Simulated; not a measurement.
# Calculations on InAsH3

Part 1: Relaxation

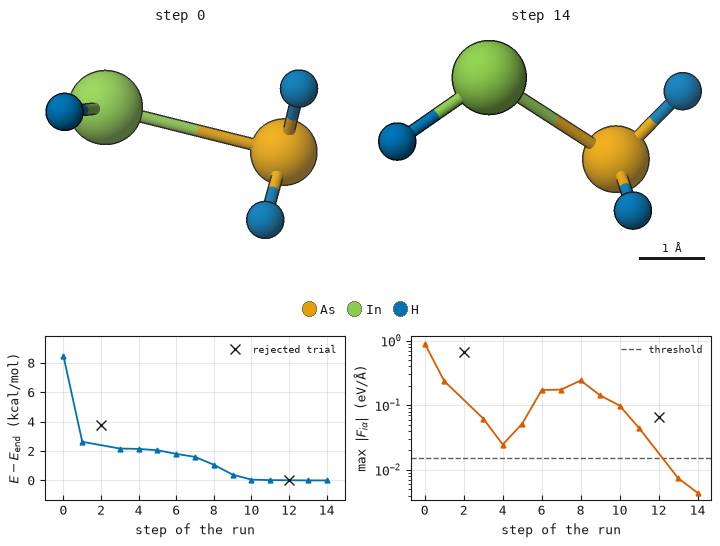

First and last geometry of a relaxation of InAsH3 (multiplicity 2), with the history of the run. The picture is a ball-and-stick view, seen at a tilt.

The run was meant to prepare an end point of a later path (torsion) calculation, from a guessed geometry; whether the relaxed structure still is that end point isn't judged here.

These are results of an electronic-structure code, UKS PBE/def2-SVPD, not measurements.

Input file:
```yaml
crystal:
  periodic: [false, false, false]
  atoms:
    - { symbol: As, position_ang: [-0.44523, -1.52976, 0.47199] }
    - { symbol: In, position_ang: [1.38361, 0.75712, 0.53835] }
    - { symbol: H, position_ang: [-1.4596, -0.42598, 0.67478] }
    - { symbol: H, position_ang: [-0.4299, -1.20378, -1.00483] }
    - { symbol: H, position_ang: [0.95113, 2.40241, -0.68029] }
magnetization:
  spin_polarized: true
  initial_magnetization: 1
basis:
  gaussian: { orbitals: def2-SVPD }
hamiltonian:
  xc: pbe
relax:
  f_tol: 0.015
  max_steps: 40
```

Launched with:
```bash
dft run input.yaml --threads 2 --pin off --max-ram 3072MiB --backend cpu --events-out ev --progress --plain --runs-dir out
```

> Read the history and describe the run.

It converged. In2 moves most after the best rigid fit: 1.05 Å. By element the largest moves are In 1.05 Å, H 0.92 Å, As 0.46 Å. Among the contacts that change: In2–H5 2.093 → 1.808 Å, As1–In2 2.929 → 2.714 Å, As1–H4 1.512 → 1.546 Å, As1–H3 1.513 → 1.540 Å. Bond angles that change, for instance: In2–As1–H3 81.1° → 92.4°, In2–As1–H4 81.2° → 87.2°, H3–As1–H4 88.9° → 91.5°. Among other motions, groups turn about As1–In2 by about 110°. After 12 accepted moves (14 points after the start) the energy has fallen by 8.47 kcal/mol. Largest force component: 0.9 eV/Å at the start, 0.0044 eV/Å at the end. The line search rejected the trial steps at points 2, 12 of the run, counted from 0.

```
step  E − E(0), kcal/mol  largest force component, eV/Å      note
   0                0.00                         0.9008          
   1               -5.84                         0.2362          
   2               -4.68                         0.6763  rejected
   3               -6.30                         0.0623          
   4               -6.32                         0.0246          
   5               -6.41                         0.0520          
   6               -6.66                         0.1720          
   7               -6.87                         0.1748          
   8               -7.41                         0.2418          
   9               -8.08                         0.1422          
  10               -8.41                         0.0986          
  11               -8.45                         0.0443          
  12               -8.43                         0.0648  rejected
  13               -8.47                         0.0075          
  14               -8.47                         0.0044
```

Part 2: Relaxation

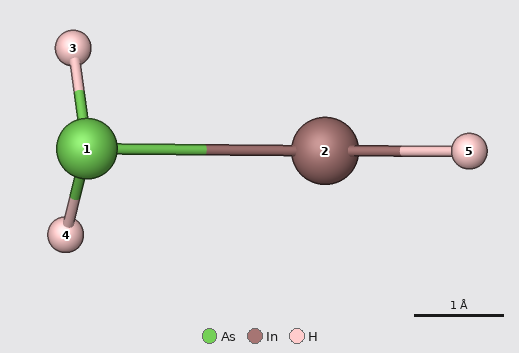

Starting structure of InAsH₃ (multiplicity 2). Style: ball-and-stick. Shown face on.

The run was meant to prepare an end point of a later path (torsion) calculation, from a guessed geometry; whether the relaxed structure still is that end point isn't judged here.

Computed with an electronic-structure code, UKS PBE/def2-SVPD.

The input:
```yaml
crystal:
  periodic: [false, false, false]
  atoms:
    - { symbol: As, position_ang: [-0.44523, -1.52976, 0.47199] }
    - { symbol: In, position_ang: [1.38361, 0.75712, 0.53835] }
    - { symbol: H, position_ang: [-1.4596, -0.42598, 0.67478] }
    - { symbol: H, position_ang: [-0.4299, -1.20378, -1.00483] }
    - { symbol: H, position_ang: [3.0486, 0.65302, 1.80171] }
magnetization:
  spin_polarized: true
  initial_magnetization: 1
basis:
  gaussian: { orbitals: def2-SVPD }
hamiltonian:
  xc: pbe
relax:
  f_tol: 0.015
  max_steps: 40
output:
  orbitals: {}
```

Run as
```bash
dft run input.yaml --threads 2 --pin off --max-ram 3072MiB --backend cpu --events-out ev --progress --plain --runs-dir out
```

### What does the optimiser find from here?

Over 10 accepted moves (12 points after the start) the energy falls by 0.348 eV. Largest force component: 0.91 eV/Å at the start, 0.012 eV/Å at the end. The line search rejected the trial steps at points 7, 10 of the run, counted from 0. The largest move after the best rigid fit is that of H5, 0.66 Å. By element the largest moves are H 0.66 Å, In 0.61 Å, As 0.24 Å. Among the contacts that change: In2–H5 2.093 → 1.809 Å, As1–In2 2.929 → 2.714 Å, As1–H3 1.513 → 1.546 Å, As1–H4 1.512 → 1.540 Å. Among the angles between lasting bonds that change: In2–As1–H4 81.2° → 92.5°, In2–As1–H3 81.1° → 87.3°, H3–As1–H4 88.9° → 91.4°. Among other motions, groups turn about As1–In2 by about 60°.

The structure at the end:

```xyz
5

As   -0.2517   -1.4692    0.3482
In    1.7683    0.3426    0.3077
H    -1.1331   -0.3654    0.9756
H    -0.7140   -1.0852   -1.0697
H     2.4280    0.8278    1.9202
```

After the run, drawn alike:

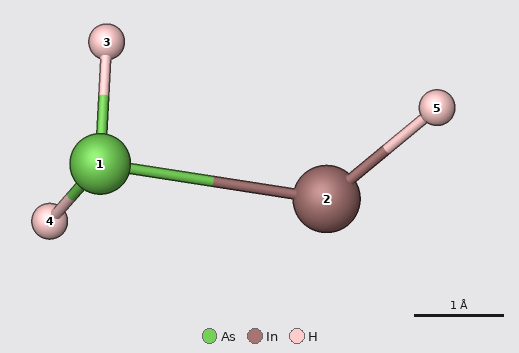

Part 3: Path

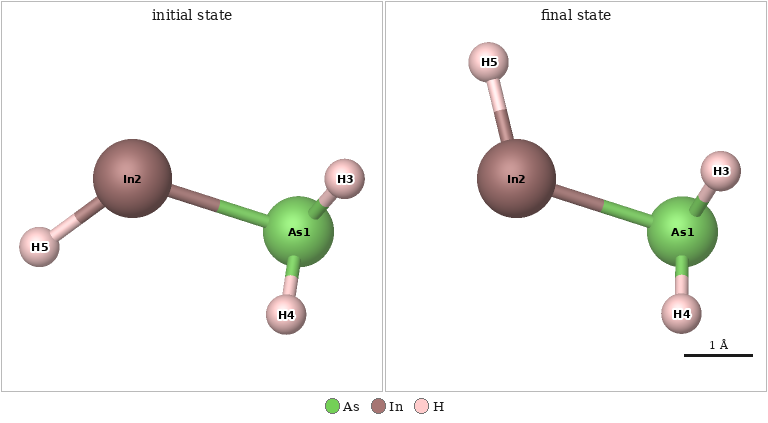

The two relaxed end points of a path for InAsH$_{3}$ (multiplicity 2). The picture is a ball-and-stick view, seen face on.

Level of theory: UKS PBE/def2-SVPD.

Input file:
```yaml
crystal:
  periodic: [false, false, false]
  atoms:
    - { symbol: As, position_ang: [-0.118978, -1.283982, 0.27529] }
    - { symbol: In, position_ang: [0.576785, 1.331698, 0.470052] }
    - { symbol: H, position_ang: [-1.4283, -1.060403, 1.05486] }
    - { symbol: H, position_ang: [-0.806628, -0.923954, -1.061601] }
    - { symbol: H, position_ang: [1.777132, 1.936651, -0.738601] }
magnetization:
  spin_polarized: true
  initial_magnetization: 1
basis:
  gaussian: { orbitals: def2-SVPD }
hamiltonian:
  xc: pbe
neb:
  order_check: false
  images: 9
  f_tol: 0.05
  max_iterations: 60
  initial_path: idpp
  final_atoms:
    - { symbol: As, position_ang: [-0.10243195, -1.30848094, 0.051583] }
    - { symbol: In, position_ang: [0.63854112, 1.18436456, -0.72388575] }
    - { symbol: H, position_ang: [-0.94369184, -0.63579847, 1.16002056] }
    - { symbol: H, position_ang: [-1.30717645, -1.3212677, -0.9075592] }
    - { symbol: H, position_ang: [1.71477011, 2.08119255, 0.41984139] }
```

Run as
```bash
dft run input.yaml --threads 2 --pin off --max-ram 3072MiB --backend cpu --events-out ev --progress --plain --runs-dir out
```

### Predict the minimum-energy path and its barrier.

The two ends have the same energy, and the highest point, image 5, lies 0.032 eV above the start. The motion is a rotation about the As1–In2 bond by about 130°. No bond forms or breaks between the ends. Among the angles between lasting bonds that change up to the highest image: In2–As1–H4 87.2° → 90.1°, In2–As1–H3 92.4° → 90.2°. The band converged in 4 iterations. The largest component of the band force went from 0.54 to 0.042 eV/Å. The climbing image converged on the top of the path. Its vibrational analysis gives one imaginary mode (123i cm⁻¹), as a transition state must have.

Energies of the converged images:

```csv
image,path (Å),E (eV)
0,0.00,0.000
1,0.22,0.003
2,0.44,0.011
3,0.66,0.021
4,0.88,0.029
5,1.09,0.032
6,1.31,0.029
7,1.53,0.022
8,1.75,0.012
9,1.97,0.004
10,2.18,0.000
```

The geometry at the top of the path:

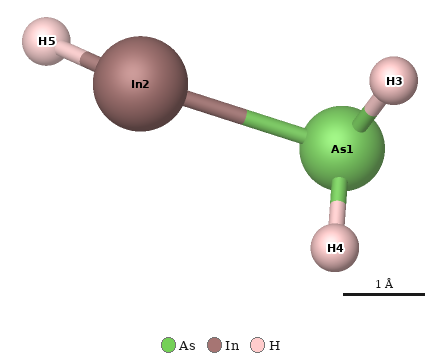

Cost: 76 s on 2 threads of Intel(R) Xeon(R) Platinum 8488C (Sapphire Rapids), with other jobs on the host, peak memory 0.19 GiB.
